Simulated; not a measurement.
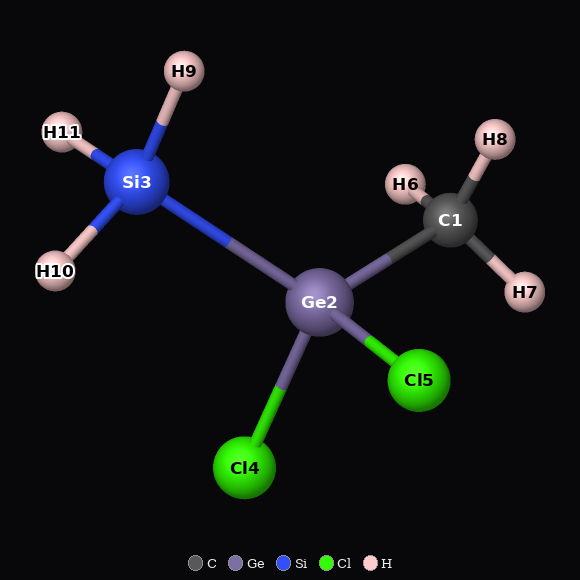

Harmonic vibrations computed with RKS PBE0-D4/def2-TZVP at a stationary point of the same level.

Is this a minimum or a saddle point?

A minimum: no imaginary frequency, and the lowest mode lies at 88 cm⁻¹.

How many vibrational modes are there, and where do they lie?

27 modes: 88, 93, 99, 132, 145, 161, 170, 345, 413, 415, 509, 513, 616, 803, 808, 861, 931, 933, 1259, 1443, 1446, 2228, 2244, 2258, 3066, 3165, 3170 cm⁻¹.

Time and hardware: the PBE0-D4/def2-TZVP vibrational analysis behind this needed 95 s of wall time on one NVIDIA H100 GPU, with 2 threads of AMD EPYC 7R13. Shared host and GPU; development build.
